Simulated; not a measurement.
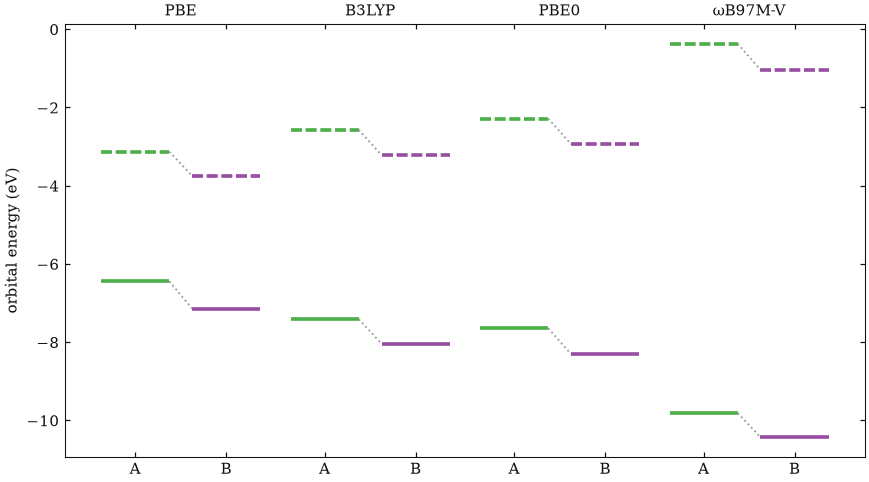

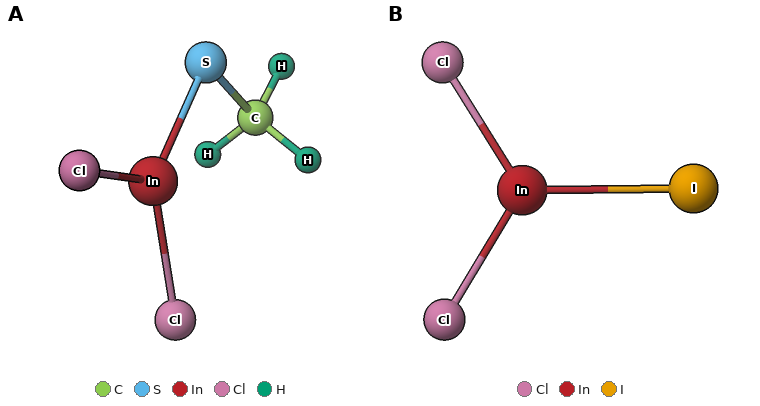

One change: A, CH₃Cl₂InS (SMILES C[S][In]([Cl])[Cl]), becomes B, InICl₂ (SMILES [Cl][In]([Cl])[I]). CH₃S (bound through S) on In is replaced by I. HOMO (solid) and LUMO (dashed) computed in def2-TZVPP at PBE0-D4/def2-TZVP geometries, both minima by their frequencies, gas phase.

> What does the change do to HOMO and LUMO?

PBE: the HOMO falls by 0.70 eV, the LUMO falls by 0.62 eV, and the separation goes from 3.32 to 3.40 eV. B3LYP: the HOMO falls by 0.63 eV, the LUMO falls by 0.64 eV, and the separation goes from 4.84 to 4.82 eV. PBE0: the HOMO falls by 0.66 eV, the LUMO falls by 0.65 eV, and the separation goes from 5.36 to 5.37 eV. ωB97M-V: the HOMO falls by 0.61 eV, the LUMO falls by 0.67 eV, and the separation goes from 9.44 to 9.39 eV.

> Do the functionals agree on the effect?

They agree on the direction for both levels; the HOMO shift lies between −0.70 and −0.61 eV and the LUMO shift between −0.67 and −0.62 eV, while the separations themselves differ by up to 6.1 eV between functionals.

Caveats: core potentials past krypton; spin-orbit coupling is left out, and with In and I it can shift these values; one conformer of each flexible molecule.
